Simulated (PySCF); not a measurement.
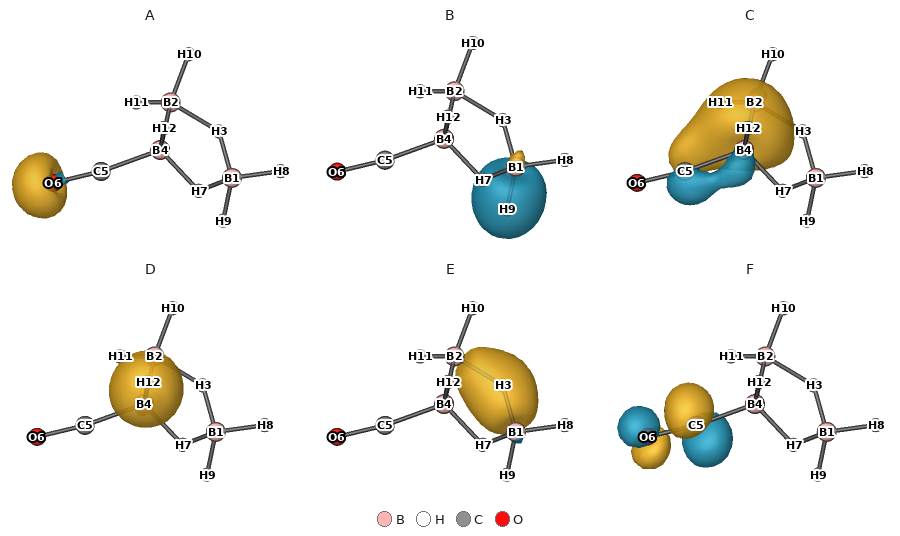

*B3H7(CO) (CH7B3O). Intrinsic bond orbitals (IBO), occupied and valence-virtual; each surface holds about 70 % of the orbital's density. Energies are diagonal elements of the Fock matrix.*

Level of theory: ωB97X/6-311+G** (PySCF), at a geometry from GFN2-xTB. No frequency check shows the geometry to be a minimum.

> What does each orbital represent in a Lewis picture?

By panel:
- A: lone pair on O6 (sp0.9-type) (O6 100 %; −20.9 eV)
- B: σ bond B1–H9 (B1 51 %, H9 48 %; −14.2 eV)
- C: multicentre orbital mainly over B4, B2 and C5 (B4 46 %, B2 35 %, C5 17 %; −13.9 eV)
- D: σ bond B4–H12 (B4 52 %, H12 45 %; −14.5 eV)
- E: multicentre orbital mainly over H3, B1 and B2 (H3 44 %, B1 31 %, B2 24 %; −16.6 eV)
- F: π* orbital C5–O6, mostly on C5 (C5 67 %, O6 30 %; 1.9 eV)

The PySCF run took 52 s on 1 thread of Intel(R) Xeon(R) Processor @ 2.50GHz (Skylake/Cascade Lake), on a shared host, peak memory 0.61 GiB.
